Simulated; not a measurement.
# PtSe2/PtSe2 (aligned bilayer): band gap by G0W0 on HSE06

Aim: the quasiparticle gap of PtSe2/PtSe2 (aligned bilayer), starting from HSE06.

Program: the unnamed code. Level of theory: HSE06, then G0W0 on it, plane waves, PAW. Results are calculated unless marked as measured.

In doubt: masses and optical values from hybrid runs of this build are listed as unsure (step 3), which bears on the screening that GW takes from such a start.

**1. The starting structure**

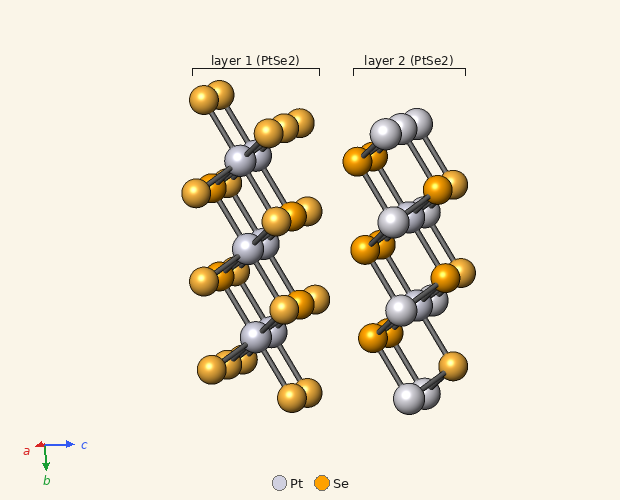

The starting structure, seen from the side, with the c axis across the page (platinum light grey, selenium orange). 1×2×1 cells are drawn. Some periodic images of atoms are drawn too.

The cell holds 6 atoms: 2 Pt and 4 Se. Cell: a = 3.740 Å, b = 3.740 Å, c = 39.500 Å, α = 90.0°, β = 90.0°, γ = 120.0°. It derives from Pt1Se2. Regions: layer 1 (PtSe2), 3 atoms (1 Pt and 2 Se); layer 2 (PtSe2), 3 atoms (1 Pt and 2 Se). Vacuum lies along c.

The structure was relaxed with PBE-D3(BJ) (ions only). The runs that relaxed it are not among those shown. Spin-orbit coupling is left out unless a step names it. The Coulomb interaction is cut off across the vacuum.

**2. HSE06 levels on the mesh and at the corners of the zone**

The screened hybrid is the usual rung above semilocal functionals: a quarter of exact exchange, cut off beyond a few ångström.

This step: DFT, HSE06, plane waves, PAW; PAW set soft_1.

input.yaml reads:

```yaml
crystal:
  lattice:
    - [3.74, 0.0, 0.0]
    - [-1.87, 3.2389350102, 0.0]
    - [0.0, 0.0, 39.5]
  atoms:
    - { symbol: Pt, position: [0.0, 0.0, 0.4300956978] }
    - { symbol: Se, position: [0.3333333333, 0.6666666667, 0.4630343396] }
    - { symbol: Se, position: [0.6666666667, 0.3333333333, 0.3969395353] }
    - { symbol: Pt, position: [0.3333333333, 0.6666666667, 0.5699043022] }
    - { symbol: Se, position: [0.6666666667, 0.3333333333, 0.6030604647] }
    - { symbol: Se, position: [0.0, 0.0, 0.5369656604] }
  periodic: [true, true, false]
kpoints:
  mp_grid: { grid: [6, 6, 1] }
  band_path:
    path:
      - [0.0, 0.0, 0.0]
      - [0.5, 0.0, 0.0]
      - [0.3333333333, 0.3333333333, 0.0]
      - [0.0666666667, 0.0666666667, 0.0]
      - [0.25, 0.0, 0.0]
      - [0.2, 0.0, 0.0]
    npoints: 1
hamiltonian:
  xc: hse06
  pseudopotentials: { kind: paw, paw: { folder: soft_1 } }
scf:
  occupations: { method: fixed }
  n_extra_bands: 6
output:
  eigenvalues: true
```

On the command line:

```sh
> dft run input.yaml --threads 32 --pin off --max-ram 82944MiB --backend cuda --events-out ev --progress --plain --runs-dir out --devices 1 --max-vram 78GiB
```

Numbers of over 12 decimals in the logs are rounded to 6 here.

The program printed:

```text
scf.n_extra_bands = 6 over 50 filled bands (N_el = 100.0): the run solves 56 bands
GPUs: using 1 of 1 available (devices: 1).
Engine: dft, aarch64-unknown-linux-gnu
Pseudopotentials: kind: paw
Pseudopotential: Pt, paw, valence charge 18, recommended cutoff 420 eV (normal), soft_1/Pt.paw
Pseudopotential: Se, paw, valence charge 16, recommended cutoff 420 eV (normal), soft_1/Se.paw
Functional definition: HSE06
  parameter a = 0.25
  parameter omega = 0.11/bohr
  exchange = pbe_x - a*pbe_x_sr(omega) + a*exact_x_sr(omega)
  correlation = pbe_c
davidson cushion auto → on  (no smearing: the cushion is to keep the highest requested band from converging to the state above it; pin scf.eigensolver.cushion to override)
[...]
Crystal: 6 atoms, lattice volume = 478.488 Å³
Basis set: ecut = 420 eV, 9409 PW (Γ)
Bands: 56, of which v1, the nominal top of the filled ones, is band 50 counted from 1 (49 counted from 0)
Symmetry: 12 space group operations
Space group: P-3m1 (ITA 164), of the structure as read, at distance tolerance 7.8e-5 Å
k-points: 7 of 36
Non-local potential: Pt, projectors of the file, l = 0: 3, l = 1: 2, l = 2: 2, l = 3: 1
Non-local potential: Se, projectors of the file, l = 0: 2, l = 1: 2, l = 2: 3, l = 3: 1
PAW form: soft (Blöchl's): semilocal exchange-correlation on the pseudo side does not see the compensation charge
PAW frozen core: Pt, regenerated for the run's functional, and the local potential with it (the file was generated under x = pbe(κ = 0.804, μ = 0.219515), c = pbe(β = 0.066725))
PAW frozen core: Se, regenerated for the run's functional, and the local potential with it (the file was generated under x = pbe(κ = 0.804, μ = 0.219515), c = pbe(β = 0.066725))
PAW one-centre angular grid: Pt, 590 points (default); XC on 64 Gauss nodes
PAW one-centre angular grid: Se, 590 points (default); XC on 64 Gauss nodes
Initial density: superposition of atomic densities (neutral atoms: chi_scale 0, normalization atom)
Initial wavefunctions: pseudopotential atomic-orbital guess
[...]
Functional: x = pbe(κ = 0.804, μ = 0.219515), c = pbe(β = 0.066725), warm-up for x = pbe(κ = 0.804, μ = 0.219515) + 0.25 (exact − pbe) at short range (hse, ω = 0.207870 Å⁻¹), c = pbe(β = 0.066725); HSE06 as pw.x's `hse` composes it (authors' and Libxc's form: `xc: wpbeh`)
iter 1 solved again at ethr=8.89e-3 eV; its pass at ethr=1.00e-1 eV (dr2=8.89e0 eV) is discarded
SCF iter   1: F=—  HF=-46929.767766 eV  |F-HF|=—  |Δ(HF+E_count)|=         —  Δρ=4.15e-2  dr2=9.25e0  ethr=8.89e-3  ⟨swp⟩=4.4  Hψ=2010  notcnv=0
preconditioner: auto → none  [insulator: Δε(μ)=1.269 eV  Ē_g=7.987 eV  n_scr=92 (ndim 8)  ℏωp=11.3 eV  f_vac=0.707]
SCF iter   2: F=—  HF=-46931.547320 eV  |F-HF|=—  |Δ(HF+E_count)|=    1.78e0  Δρ=4.08e-2  dr2=1.76e1  ethr=8.89e-3  ⟨swp⟩=4.1  Hψ=1091  notcnv=0
[...]
SCF iter   8: F=-46928.091942 eV  HF=-46928.091991 eV  |F-HF|=4.91e-5  |Δ(HF+E_count)|=   1.03e-4  Δρ=1.45e-4  dr2=7.68e-5  ethr=1.03e-7  ⟨swp⟩=4.7  Hψ=1443  notcnv=0
SCF 1 stopped early in 8 iterations: F = -46928.091942 eV  dr2 = 7.68e-5
  greatest PAW one-centre occupation: 1.000 electrons in one spin orbital (limit 2), on the Pt atom at site 3 (counted from 0), in its partial waves of l = 0
[...]
Exchange kernel: α = 0.2500, screened, ω = 0.2079 Å⁻¹, Wigner–Seitz truncation, v(0) = 1046.5441 eV·Å³, q-mesh 6×6×1, nearest image of the exchange supercell L = 22.44 Å, pair-density grid 18×18×180, without the augmentation charges, whose exchange is taken in its separable form by FFT convolution over the k-point mesh (sized by the pseudopotential files, 24×24×270 at the most), smooth part of the exact exchange by density-matrix convolution in up to 10.80 GiB of GPU memory as planned if the GPU has room (build and FFT work areas not counted)
Frozen-core exchange: fock
SCF iter   1: F=—  HF=-46938.343563 eV  |F-HF|=—  |Δ(HF+E_count)|=         —  Δρ=3.25e-3  dr2=2.14e-2  ethr=7.68e-7  ⟨swp⟩=12.7  Hψ=2135  notcnv=0
preconditioner: auto → none  [insulator: Δε(μ)=1.453 eV  Ē_g=9.284 eV  n_scr=92 (ndim 8)  ℏωp=11.3 eV  f_vac=0.711]
SCF iter   2: F=—  HF=-46938.324625 eV  |F-HF|=—  |Δ(HF+E_count)|=   1.89e-2  Δρ=1.41e-3  dr2=9.08e-3  ethr=7.68e-7  ⟨swp⟩=4.0  Hψ=1482  notcnv=0
[...]
SCF iter   8: F=-46938.354120 eV  HF=-46938.354123 eV  |F-HF|=3.73e-6  |Δ(HF+E_count)|=   5.25e-5  Δρ=1.24e-5  dr2=1.48e-5  ethr=3.63e-9  ⟨swp⟩=4.3  Hψ=1317  notcnv=0
SCF 2 stopped early in 8 iterations: F = -46938.354120 eV  dr2 = 1.48e-5
hybrid outer 1: dexx = +3.802e-2 eV, tail = 3.72e-4 eV
[...]
Exchange kernel: α = 0.2500, screened, ω = 0.2079 Å⁻¹, Wigner–Seitz truncation, v(0) = 1046.5441 eV·Å³, q-mesh 6×6×1, nearest image of the exchange supercell L = 22.44 Å, pair-density grid 18×18×180, without the augmentation charges, whose exchange is taken in its separable form by FFT convolution over the k-point mesh (sized by the pseudopotential files, 24×24×270 at the most), smooth part of the exact exchange by density-matrix convolution in up to 10.80 GiB of GPU memory as planned if the GPU has room (build and FFT work areas not counted)
Frozen-core exchange: fock
SCF iter   1: F=—  HF=-46938.355106 eV  |F-HF|=—  |Δ(HF+E_count)|=         —  Δρ=6.28e-5  dr2=3.46e-5  ethr=1.86e-6  ⟨swp⟩=3.4  Hψ=886  notcnv=0
[...]
SCF iter   2: F=—  HF=-46938.355118 eV  |F-HF|=—  |Δ(HF+E_count)|=   1.23e-5  Δρ=3.62e-5  dr2=5.66e-5  ethr=2.69e-8  ⟨swp⟩=4.0  Hψ=1411  notcnv=0
iter 3 solved again at ethr=4.77e-10 eV; its pass at ethr=2.69e-8 eV (dr2=4.77e-7 eV) is discarded
SCF iter   3: F=—  HF=-46938.355113 eV  |F-HF|=—  |Δ(HF+E_count)|=   5.03e-6  Δρ=1.58e-5  dr2=1.47e-6  ethr=4.77e-10  ⟨swp⟩=3.9  Hψ=1903  notcnv=0
SCF iter   4: F=—  HF=-46938.355119 eV  |F-HF|=—  |Δ(HF+E_count)|=   5.55e-6  Δρ=8.71e-6  dr2=4.64e-7  ethr=4.77e-10  ⟨swp⟩=5.4  Hψ=1341  notcnv=0  defer=4
SCF iter   5: F=—  HF=-46938.355119 eV  |F-HF|=—  |Δ(HF+E_count)|=   1.62e-7  Δρ=2.55e-6  dr2=1.02e-7  ethr=3.88e-10  ⟨swp⟩=3.0  Hψ=1116  notcnv=0
SCF iter   6: F=-46938.355119 eV  HF=-46938.355119 eV  |F-HF|=1.56e-9  |Δ(HF+E_count)|=   1.55e-8  Δρ=1.34e-6  dr2=4.05e-8  ethr=6.23e-11  ⟨swp⟩=3.4  Hψ=1038  notcnv=0
SCF 3 converged in 6 iterations: F = -46938.355119 eV  dr2 = 4.05e-8
hybrid outer 2: dexx = +7.988e-6 eV, tail = 2.81e-7 eV, Δε = 4.14e-3 eV (about 1.78e-4 eV left of the loop's levels)
[...]
NSCF: frozen V_eff on 6 k-points
hybrid SCF converged: 2 outer / 14 inner (+8 warm-up), last move |dexx| = 7.99e-6 eV, tail = 2.81e-7 eV
Stability not checked: this state was not tested for a lower state beside it, because the functional holds exact exchange (a hybrid, or Hartree-Fock), whose exchange loop this test does not read (fock_operator; see scf.lower_state_search)
Free energy (F): -46938.355120 eV
Frozen-core exchange: fock
Harris-Foulkes:  -46938.355120 eV  (|F-HF|=1.56e-9)
Internal energy: -46938.355120 eV  (E = F + TS)
E sigma→0 (E₀):  -46938.355120 eV
Fermi energy:    -5.698448 eV
--- Per-component energies (eV) ---
  E_band       = -3983.524895
  E_kinetic    = 1628.810375
  E_local      = -496122.372600  (includes V_loc(G=0)·N_el)
  E_nonlocal   = -1011.926778
  E_hartree    = 247046.435617
  E_xc         = -645.226674
  E_vxc        = -719.120003  (∫ρ·V_xc dr)
  E_exx        = -400.168400  (= α·E_x^exact, valence–valence)
  E_paw        = -27247.852562  (= ΣΔE_a)
  E_vpaw       = -1051.443995  (= ΣTr[D̂ρ^β])
  E_aug_tail   = 0.000728  (compensation charges beyond the density's cutoff)
  E_ewald      = 229822.285338
  E_core_change = -8.340164  (= ΣΔE_core)
  E_smearing   = -0.000000  (= −TS)
  E_closure    = -0.000000  (closes the sum)
  Σ components = -46938.355120   (vs F -46938.355120, Δ=-1.46e-11)
--- Band table (eV; the first three rows and the last of 7) ---
  k-point 0: bands = [... 46 lower, -6.3081, -6.1503, -6.1503, -5.8700, -2.6759, -2.6759, -2.5372, -2.5372, ... 2 higher]
  k-point 1: bands = [... 46 lower, -6.4899, -6.4631, -6.3065, -5.6984, -4.0425, -3.7355, -3.0238, -2.7907, ... 2 higher]
  k-point 2: bands = [... 46 lower, -7.4052, -7.2254, -7.1382, -6.6778, -4.0994, -3.3517, -3.1105, -2.7643, ... 2 higher]
  k-point 6: bands = [... 46 lower, -7.7050, -7.5955, -7.5489, -7.5489, -4.1836, -3.7762, -3.7762, -3.3679, ... 2 higher]
  the weakly bound empty levels are not read free of the cell's end (exact_exchange)
```

Elapsed: 15 s, on 1 × NVIDIA GB200 (shared by 2 runs) with 32 threads of Arm Neoverse V2, shared host; peak memory 2.6 GiB; 79 s of CPU time.

This step gave:

| Property | Result |
| --- | --- |
| gap | 1.145 eV |
| valence top at | k = (0.067, 0.067, 0.000) |
| conduction bottom at | k = (0.250, 0.000, 0.000) |
| least direct gap | 1.626 eV |
| cell height | 39.5 Å |
| thickness between outer atoms | 8.142 Å |
| ionisation potential (top face) | 5.582 eV |
| electron affinity (top face) | 4.436 eV |
| exact-exchange fraction | 0.25 |

The gap is indirect, with the least direct gap 0.48 eV higher.

**3. One-shot GW**

Now the one-shot GW correction: screening in the RPA, then the self-energy of the levels asked for. This step takes PAW set soft_1 files.

This step: G0W0 on HSE06, plane waves, PAW; PAW set soft_1.

input.yaml, the sections that differ from step 2:

```yaml
kpoints:
  mp_grid: { grid: [6, 6, 1] }
scf:
  occupations: { method: fixed }
gw:
  n_empty_bands: 127
  ecut_chi: 31
  qp_bands: [v2, c2]
  qp_kpoints: band_edges
  screening: { model: contour_deformation }
# crystal, hamiltonian: as in step 2
# output: removed
```

The program printed:

```text
GPUs: using 1 of 1 available (devices: 1).
[...]
Crystal: 6 atoms, lattice volume = 478.488 Å³
Basis set: ecut = 420 eV, 9409 PW (Γ)
Bands: 60, of which v1, the nominal top of the filled ones, is band 50 counted from 1 (49 counted from 0)
Symmetry: 12 space group operations
[...]
k-points: 7 of 36
[...]
SCF iter   2: F=—  HF=-46931.598148 eV  |F-HF|=—  |Δ(HF+E_count)|=    1.81e0  Δρ=4.11e-2  dr2=1.78e1  ethr=9.10e-3  ⟨swp⟩=4.0  Hψ=1179  notcnv=0
[...]
SCF iter   8: F=-46928.091940 eV  HF=-46928.091990 eV  |F-HF|=5.00e-5  |Δ(HF+E_count)|=   8.24e-5  Δρ=1.39e-4  dr2=7.71e-5  ethr=1.05e-7  ⟨swp⟩=4.6  Hψ=1514  notcnv=0
SCF 1 stopped early in 8 iterations: F = -46928.091940 eV  dr2 = 7.71e-5
[...]
Frozen-core exchange: fock
SCF iter   1: F=—  HF=-46938.345583 eV  |F-HF|=—  |Δ(HF+E_count)|=         —  Δρ=3.28e-3  dr2=2.15e-2  ethr=7.71e-7  ⟨swp⟩=13.0  Hψ=2357  notcnv=0
[...]
SCF iter   2: F=—  HF=-46938.326553 eV  |F-HF|=—  |Δ(HF+E_count)|=   1.90e-2  Δρ=1.42e-3  dr2=8.97e-3  ethr=7.71e-7  ⟨swp⟩=4.0  Hψ=1575  notcnv=0
[...]
hybrid outer 1: dexx = +3.546e-2 eV, tail = 3.52e-4 eV
[...]
SCF 3 converged in 6 iterations: F = -46938.355119 eV  dr2 = 3.93e-8
[...]
k-point 2: bands = [... 46 lower, -7.4052, -7.2255, -7.1382, -6.6778, -4.0994, -3.3517, -3.1105, -2.7643]
  k-point 6: bands = [... 46 lower, -7.7050, -7.5956, -7.5489, -7.5489, -4.1836, -3.7762, -3.7762, -3.3679]
  the weakly bound empty levels are not read free of the cell's end (exact_exchange)
  guard bands above this table: 6 of the run's 60 bands. The solve was not asked for them (output.publish_guard_bands: true or output.eigenvalues: true publishes all)
--- G₀W₀: contour deformation, 7 samples at zero and on the imaginary axis and 1 off it, 36 q-points, 127 empty bands' worth ---
  eigenvalues of the whole cell's RPA ε∞ on this k-mesh (on a slab, of 1 + 4πα/V) = 1.2360, 4.6862, 4.6862; static W/v taken at q = 0 is 0.389124
  gw.qp_kpoints: band_edges: 6 of 7 stored k-points solved, in 1 pass; an edge of the gap read off the rows below is read off those points alone
    valence top: of the k-points left out ik 3 came nearest to being solved in a further pass, in band 50 (counted from 1, as in the quasiparticle table): it holds the edge there only if its correction is more favourable than any solved in that band by at least 1.640 eV; those differ by 0.222 eV
    conduction bottom: of the k-points left out ik 3 came nearest to being solved in a further pass, in band 51 (counted from 1, as in the quasiparticle table): it holds the edge there only if its correction is more favourable than any solved in that band by at least 0.773 eV; those differ by 0.130 eV
    ik  band        ε_KS         Σx   Σc(E_QP)       V_xc       Z   E_QP_lin       E_QP  E_QP is
     0    49     -6.1503   -17.6626     1.7795   -16.4707  0.7616    -5.5698    -5.5628  root
     0    50     -5.8700   -16.6255     1.5649   -15.5577  0.7595    -5.3779    -5.3729  root
     0    51     -2.6759   -16.8394    -2.4258   -20.2442  0.7375    -1.6579    -1.6968  root
     0    52     -2.6759   -16.8394    -2.4258   -20.2442  0.7375    -1.6579    -1.6968  root
     1    49     -6.3065   -19.0805     2.0766   -17.6280  0.7607    -5.6905    -5.6824  root
     1    50     -5.6985   -18.3351     1.7857   -17.1553  0.7621    -5.0993    -5.0925  root
     1    51     -4.0425   -15.8268    -2.1402   -18.8719  0.7684    -3.1136    -3.1376  root
     1    52     -3.7355   -15.9248    -2.2189   -19.0743  0.7630    -2.7747    -2.8049  root
     2    49     -7.1382   -19.2616     2.4085   -17.3872  0.7381    -6.6122    -6.6041  root
     2    50     -6.6778   -18.5292     2.2116   -16.8602  0.7494    -6.1424    -6.1352  root
     2    51     -4.0994   -16.6988    -2.2060   -19.8433  0.7650    -3.1347    -3.1610  root
     2    52     -3.3517   -16.0755    -2.4512   -19.4636  0.7508    -2.3818    -2.4148  root
     4    49     -6.3672   -17.9562     2.0444   -16.4390  0.7538    -5.8463    -5.8400  root
     4    50     -6.2370   -19.5707     2.1804   -18.0038  0.7570    -5.6315    -5.6235  root
     4    51     -4.0695   -15.0950    -2.2590   -18.2224  0.7659    -3.1789    -3.2010  root
     4    52     -3.9109   -16.3031    -2.3180   -19.5710  0.7631    -2.9321    -2.9611  root
     5    49     -7.1795   -21.8700     2.8852   -19.6308  0.7417    -6.5445    -6.5334  root
     5    50     -6.9754   -20.0850     2.5425   -18.1425  0.7467    -6.3849    -6.3755  root
     5    51     -4.1035   -15.2930    -2.2803   -18.4360  0.7649    -3.2189    -3.2408  root
     5    52     -3.5400   -15.9845    -2.5507   -19.4559  0.7543    -2.5835    -2.6193  root
     6    49     -7.5489   -23.4718     3.2730   -20.9181  0.7361    -6.8442    -6.8295  root
     6    50     -7.5489   -23.4718     3.2730   -20.9181  0.7361    -6.8442    -6.8295  root
     6    51     -4.1836   -15.0457    -2.3804   -18.2749  0.7649    -3.3140    -3.3348  root
     6    52     -3.7762   -15.6554    -2.4893   -19.0532  0.7572    -2.8390    -2.8677  root
```

Wall time 20 s (1 × NVIDIA GB200 (shared by 2 runs) with 32 threads); peak memory 2.5 GiB; 67 s of CPU time.

Numbers from this step:

| Quantity | Value |
| --- | --- |
| bands summed | 177 |
| plane waves in the screening matrix | 197 |
| q-points in the mesh | 36 |
| G0W0 gap on the mesh | 1.758 eV |
| k of the valence top | 0, 0.1667, 0 |
| k of the conduction bottom | 0.3333, 0.3333, 0 |
| starting gap on the mesh | 1.515 eV |
| Z at the valence top | 0.7621 |
| Z at the conduction bottom | 0.7649 |
| least direct G0W0 gap on the computed points | 1.955 eV |

The gap on the mesh goes from 1.51 eV to 1.76 eV, a correction of +0.24 eV. Between the two edge states, bare exchange in place of the xc potential would open the gap by 4.41 eV, and correlation takes back 4.17 eV. The start differs from the 1.15 eV found before because this mesh misses an edge.

Limits: finite bands, cutoff and mesh; coarse mesh for a sheet; no spin polarisation; d states lean on the start; no spin-orbit coupling. v1 is the top filled band, c1 the lowest empty one. Levels before and after the correction, in eV, zero at the valence-band top of each column:

```tsv
	conduction bottom	valence top
HSE06	1.51	0.00
G0W0	1.76	0.00
```

```tsv
	level	occupation	energy (eV)
HSE06	(0 0.167 0) v2	2	-0.608
HSE06	(0 0.167 0) v1	2	0.000
HSE06	(0 0.167 0) c1	0	1.656
HSE06	(0 0.167 0) c2	0	1.963
HSE06	(0.333 0.333 0) v2-v1	2	-1.850
HSE06	(0.333 0.333 0) c1	0	1.515
HSE06	(0.333 0.333 0) c2	0	1.922
G0W0	(0 0.167 0) v2	2	-0.590
G0W0	(0 0.167 0) v1	2	0.000
G0W0	(0 0.167 0) c1	0	1.955
G0W0	(0 0.167 0) c2	0	2.288
G0W0	(0.333 0.333 0) v2-v1	2	-1.737
G0W0	(0.333 0.333 0) c1	0	1.758
G0W0	(0.333 0.333 0) c2	0	2.225
```

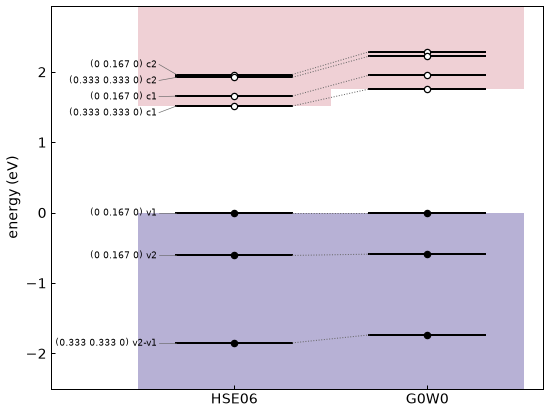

Levels before and after the correction. Shaded: valence and conduction bands. Filled marks are occupied levels, open marks empty ones.

The parts of the quasiparticle energy at the two band edges (eV; QP = start + Σx + Σc − Vxc):

```tsv
run	edge	start	Σx	Σc	Vxc	Z	QP
G0W0	valence top	-5.70	-18.34	1.79	-17.16	0.76	-5.09
G0W0	conduction bottom	-4.18	-15.05	-2.38	-18.27	0.76	-3.33
```

For a hybrid start, Vxc holds its share of exact exchange.

**4. What came out**

- HSE06 gap: 1.15 eV, indirect
- G0W0 gap on the mesh: 1.76 eV, from k = (0.000, 0.167, 0.000) to k = (0.333, 0.333, 0.000)
- GW settings: 6×6×1 mesh, 127 empty bands, screening to 31 eV, PAW set soft_1 files
- known limits: not at the basis limit; coarse mesh for a sheet; no spin polarisation; d states lean on the start; no spin-orbit coupling

What this shows: The starting gap on the GW mesh lies 0.37 eV above that of the first step, which used other files or more points, so the gap over the zone is lower by roughly that much. The correction moves the gap on the mesh from 1.51 eV to 1.76 eV (+0.24 eV): the valence edge shifts by +0.61 eV and the conduction edge by +0.85 eV on the run's own scale; in a sheet such absolute shifts are far from their band limit. Z is 0.76 and 0.76 at the edges, as usual for well-defined quasiparticles. Bands and cutoff are finite, so the gap is not at the basis limit. The miss can reach some tenths of an eV and take either sign; the mesh is an error of its own. Mesh or cutoff lie under what a gap needs, so these runs test behaviour and cost; their gaps are not to be quoted. The mesh in the plane is coarse for a sheet; gap and any exciton binding can still move on denser ones. The runs have no spin polarisation. For a closed low-spin shell that is the natural state; where a d or f shell is open it is a constraint, and the gap is then not the crystal's own. With d states at the gap, one-shot GW leans hard on its start. The many-body steps are scalar-relativistic: spin-orbit coupling is not in them.

[Paths, hosts, dates, memory and timing lines, banners, echoed tables and standing remarks are left out of the program output.]

[Logs are printed without paths, hosts, clocks, repeated set-up lines and the standing remarks that a program may print on its own settings, such as how far it seeks lower states.]

[Runs of the session that timed out or met a known fault of the program may be left out.]

[Cells called generated may have been cut or substituted from an entry of the Crystallography Open Database or the Materials Project.]

[Hosts, paths, dates, database ids (printed as entryN), source tags and the programs' standing remarks are cut or masked in the printed files.]
